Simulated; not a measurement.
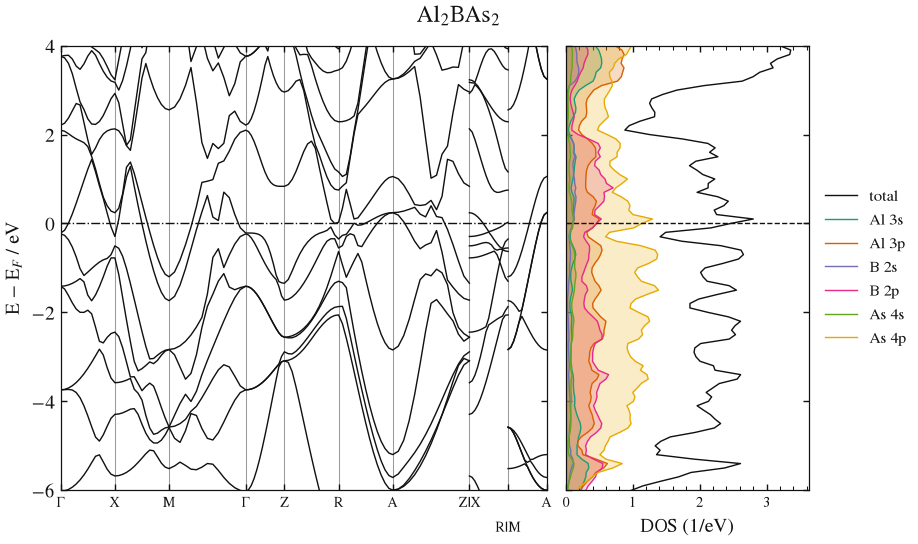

Band structure and density of states. Energies are counted from the Fermi level. The partial curves are projected on Löwdin-orthogonalised atomic shells.

Question: What lattice type does the k path imply?

Answer: A primitive tetragonal lattice: the path Γ–X–M–Γ–Z–R–A–Z|X–R|M–A runs through the special points of its Brillouin zone.

System: Al2BAs2, space group P4mm (No. 99), 5 atoms in the cell.

```cif
data_structure
_symmetry_space_group_name_H-M 'P4mm'
_symmetry_Int_Tables_number 99
_cell_length_a 3.9757
_cell_length_b 3.9757
_cell_length_c 5.5713
_cell_angle_alpha 90.000
_cell_angle_beta 90.000
_cell_angle_gamma 90.000
_cell_volume 88.06
loop_
_atom_site_label
_atom_site_type_symbol
_atom_site_symmetry_multiplicity
_atom_site_Wyckoff_symbol
_atom_site_fract_x
_atom_site_fract_y
_atom_site_fract_z
_atom_site_occupancy
Al1 Al 2 c 0.50000 0.00000 0.11642 1
B1 B 1 b 0.50000 0.50000 0.25234 1
As1 As 2 c 0.50000 0.00000 0.65429 1
```

DFT PBE, scalar-relativistic, plane waves, PAW, no spin polarisation, 10×10×8 k mesh, 420 eV cutoff, Gaussian smearing of 0.1 eV.

Question: Metal, semiconductor or insulator?

Answer: A metal: 3 bands cross the Fermi level along this path.

Question: Which levels at M lie nearest to the Fermi level?

Answer: At M the nearest levels lie 1.20 eV below and 2.55 eV above the Fermi level.

The structure is an invented one, so it need not be a known or stable phase.

Time and hardware: the PBE single point behind this (5 atoms in its input) needed 4.1 min of wall time on one thread of AMD EPYC 7571, with a peak memory of 0.62 GiB. The command was `dft run input.yaml --threads 1 --pin off --max-ram 2560MiB --backend cpu --events-out ev --progress --plain --runs-dir out`. The host was shared, and the program was a development build.
